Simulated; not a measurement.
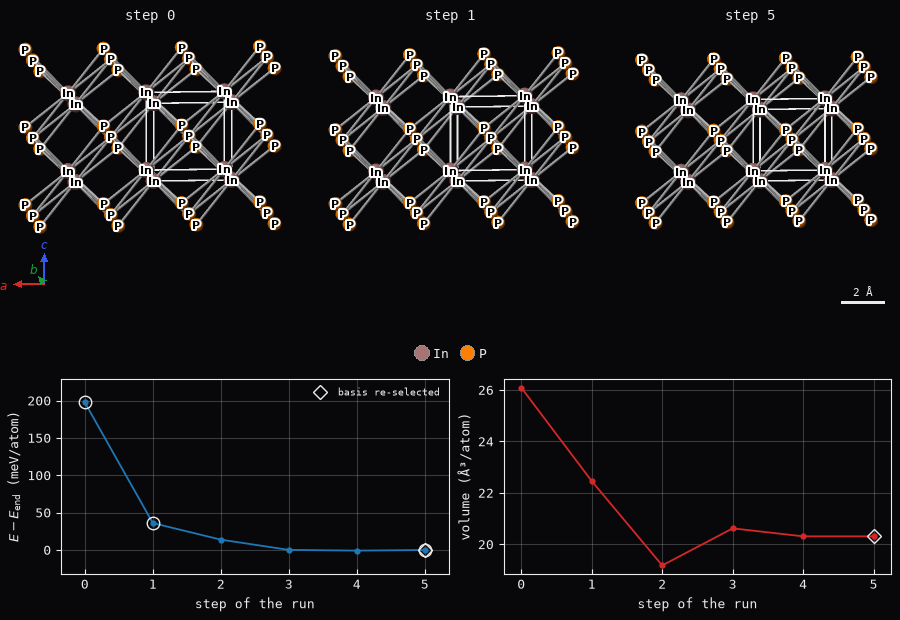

Frames of a relaxation of crystalline InP (built on the caesium chloride_221 type) (coarse preliminary run), marked on the history of the run. Style: ball-and-stick. Shown: the cell of the calculation, repeated 2 × 1 × 1 with one cell outlined, from a free direction.

Case: caesium chloride type (Pm-3m, No. 221).

Method: DFT PBE, scalar-relativistic, plane waves, PAW. Settings: plane-wave cutoff 420 eV; k-point mesh 6 × 6 × 6; occupations gaussian; smearing width 0.1 eV; no spin polarisation; cell and atoms relaxed; force threshold 0.04 eV/Å; at most 70 steps.

Q: Describe the path.

A: After 4 accepted moves (5 points after the start) the energy has fallen by 198 meV per atom. All forces vanish by symmetry, so only the cell relaxes. Pressure: −8.55 GPa at the start and −0.01 GPa at the end. At 1 point the geometry stayed and the basis and grid were re-selected for the new cell (energy shift of 0.8 meV per atom at most each time). No atom moves by more than 0.005 Å relative to the cell. The volume changes by −22.2 %, with a = b = c 3.737 → 3.438 Å (−8.0 %). Among the contacts that change: In–P 3.236 → 2.977 Å. The space group stays Pm-3m (No. 221). From step 0 to 1: volume −13.9 %, energy −162 meV per atom. From step 1 to 5: volume −9.6 %, energy −36.1 meV per atom.

Timing: the PBE cell relaxation behind this (2 atoms in its input) took 3.8 s of wall time on one thread of Intel Xeon 6975P-C (Granite Rapids), with a peak memory of 0.33 GiB. Command: `dft run input.yaml --threads 1 --pin off --max-ram 2560MiB --backend cpu --events-out ev --progress --plain --runs-dir out`. The host was shared, so the time is rough. The program was a development build.
